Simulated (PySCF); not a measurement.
Excited-state calculation, with input and output: C₂H₂F₃NO

The run: excited-state calculation of C₂H₂F₃NO (trifluoroacetamide), SMILES NC(=O)C(F)(F)F. Method and program: TDA PW91/def2-SVP, vertical, gas phase, core orbitals frozen in the response (PySCF 2.14.0).

The geometry comes from this level: GFN2-xTB. It belongs to a series of runs on one base structure; here: PW91/def2-SVP; 1 states, TDA.

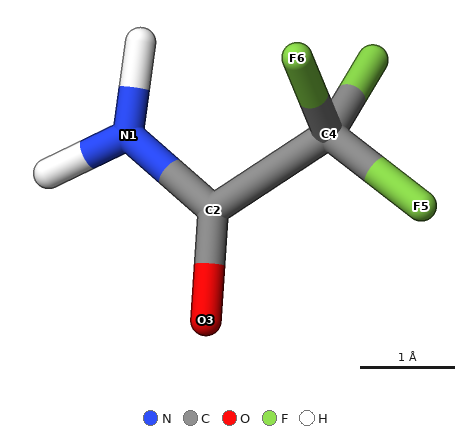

**Figure 1.** The structure (stick view, seen at a tilt; atoms are numbered from 1 in the order of the input).

**Results in brief**

- outcome: converged
- total energy: −506.414766 hartree
- HOMO: −6.38 eV
- LUMO: −1.20 eV
- dipole moment: 3.65 D
- mean polarisability: 30.36 a.u.
- lowest singlet excitation: 5.45 eV
- hardware: 1 CPU thread, shared host
- wall time: 17 s
- peak memory: 0.45 GiB

**Notes**

Settings chosen away from the usual ones: PW91/def2-SVP; 1 states, TDA.

**Input**
```
{"job": {"kind": "uv", "xc": "PW91", "basis": "def2-SVP", "nstates": 1, "ntriplets": 2, "tda": true}, "charge": 0, "multiplicity": 1}
N      1.264327    -0.452000    -0.166749
C      0.419469     0.580344    -0.030386
O      0.707383     1.743810    -0.011605
C     -1.053018     0.086647     0.121973
F     -1.933988     1.075168     0.097066
F     -1.213280    -0.582390     1.277637
F     -1.377728    -0.777999    -0.858114
H      2.248056    -0.259233    -0.270172
H      0.952340    -1.408353    -0.184829
```

The first line tells a small driver script what to run in PySCF; the rest is the geometry in Å.

Launched with:
```bash
OMP_NUM_THREADS=1 python <driver script> task.json out
```

**The program's output**
```
coarse grid: 8824 points
cycle   1  E = -506.0239796550  dE =  1.274e+00  |g| = 1.279e+00  |ddm| = 3.361e+00
cycle   2  E = -503.8738973089  dE =  2.150e+00  |g| = 3.446e+00  |ddm| = 5.121e+00
cycle   3  E = -506.2502340340  dE = -2.376e+00  |g| = 6.022e-01  |ddm| = 4.508e+00
cycle   4  E = -506.3055737211  dE = -5.534e-02  |g| = 3.102e-01  |ddm| = 7.548e-01
cycle   5  E = -506.3241338486  dE = -1.856e-02  |g| = 6.629e-02  |ddm| = 2.902e-01
cycle   6  E = -506.3250401589  dE = -9.063e-04  |g| = 2.201e-02  |ddm| = 7.342e-02
cycle   7  E = -506.3251402350  dE = -1.001e-04  |g| = 8.037e-03  |ddm| = 1.892e-02
cycle   8  E = -506.3251525462  dE = -1.231e-05  |g| = 1.278e-03  |ddm| = 7.913e-03
cycle   9  E = -506.3251527643  dE = -2.181e-07  |g| = 6.927e-04  |ddm| = 1.431e-03
final grid: 90176 points
cycle  10  E = -506.4147266321  dE = -1.599e-05  |g| = 1.445e-02  |ddm| = 2.913e-02
cycle  11  E = -506.4144311170  dE =  2.955e-04  |g| = 4.070e-02  |ddm| = 4.291e-02
cycle  12  E = -506.4147617355  dE = -3.306e-04  |g| = 4.879e-03  |ddm| = 3.650e-02
cycle  13  E = -506.4147663281  dE = -4.593e-06  |g| = 4.633e-04  |ddm| = 4.377e-03
cycle  14  E = -506.4147663786  dE = -5.045e-08  |g| = 1.261e-04  |ddm| = 6.730e-04
cycle  15  E = -506.4147663816  dE = -2.968e-09  |g| = 3.696e-05  |ddm| = 1.310e-04
cycle  16  E = -506.4147663818  dE = -2.491e-10  |g| = 1.391e-05  |ddm| = 4.169e-05
```

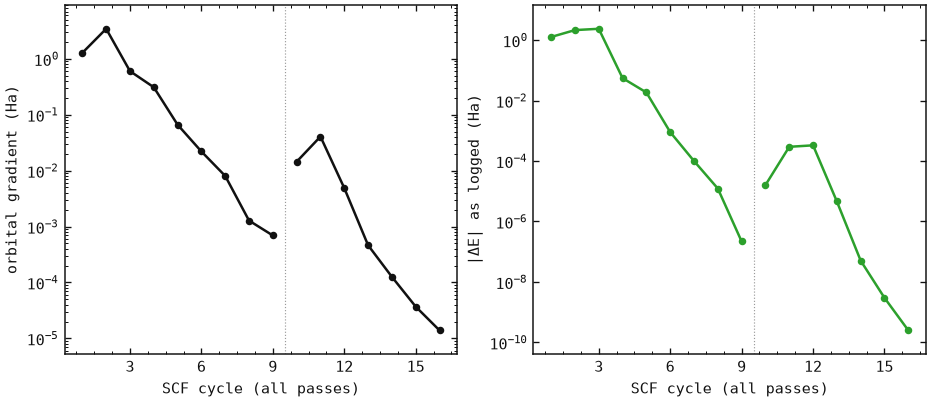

**Figure 2.** Convergence of the self-consistent field: orbital gradient and size of the energy change against the SCF cycle. The dotted line marks the change from a coarse to the final integration grid. The first 9 cycles use a coarse grid, the final grid takes over at cycle 10, and the field converges after 16 cycles in all.

```
converged SCF energy = -506.4147663818

Static polarisability (au): isotropic 30.360, principal 21.541 32.238 37.301

Singlet excitations
state   eV       nm        f      main configurations
  1   5.4500    227.5   0.00240   H->L 1.00

Triplet excitations (Tamm-Dancoff, eV): 4.8366 5.2478
```

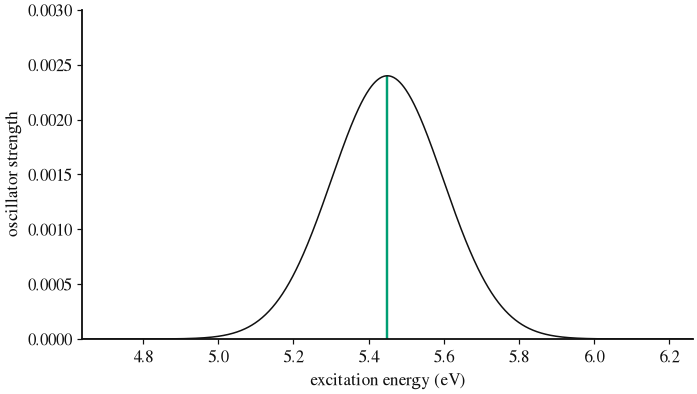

**Figure 3.** Computed excitations as sticks (degenerate states added up, dark ones marked on the axis), with a Gaussian envelope of 0.35 eV full width at half maximum, scaled to the tallest. Of the 1 states the lowest lies at 5.45 eV (f = 0.002); the strongest line is at 5.45 eV, or 227 nm (f = 0.002).

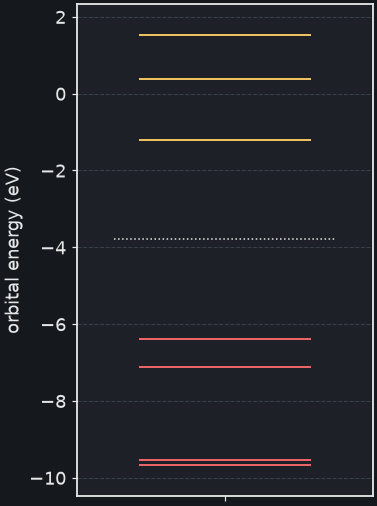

**Figure 4.** Orbital energies near the frontier; the dotted line parts filled from empty levels, and levels within 0.02 eV of each other stand side by side. Highest filled −6.38 eV, lowest empty −1.20 eV, 5.18 eV apart.

Hardware: one thread of Arm Neoverse N1. The machine was shared with other jobs.
